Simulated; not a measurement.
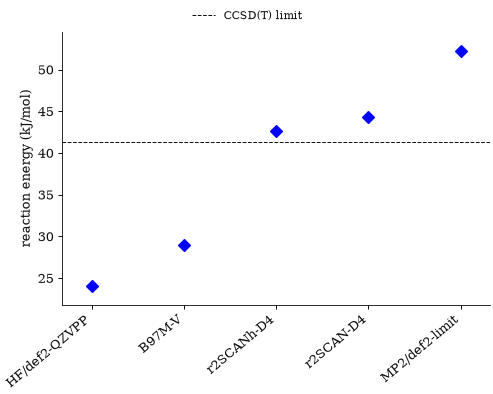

Electronic reaction energy of GeN₂H₄ ([NH2][Ge][NH2]) [singlet] + H₂ ([H][H]) → GeNH₃ ([NH2][GeH]) [singlet] + NH₃ (N) (SMILES in brackets) at several levels (functionals in def2-TZVPP unless a basis is named), isolated molecules at PBE0-D4 triple-zeta geometries, minima by their frequencies, no zero-point or thermal terms. The line is frozen-core CCSD(T) at the basis limit (MP2 extrapolated from triple and quadruple zeta, plus CCSD(T) less MP2 in a smaller set).

**What range do the values span, the line included?**

From 24.1 kJ/mol (HF/def2-QZVPP) to 52.3 kJ/mol (MP2/def2-limit).

**Give the values.**

```
         level  kJ/mol  less CCSD(T) limit
 HF/def2-QZVPP    24.1               −17.3
        B97M-V    28.9               −12.4
    r2SCANh-D4    42.7                 1.3
     r2SCAN-D4    44.3                 2.9
MP2/def2-limit    52.3                10.9
 CCSD(T) limit    41.4                 0.0
```

Known limits of this run: no scalar relativity up to krypton; outer-core shells are correlated without core-valence functions, which makes the correlated values less sure.
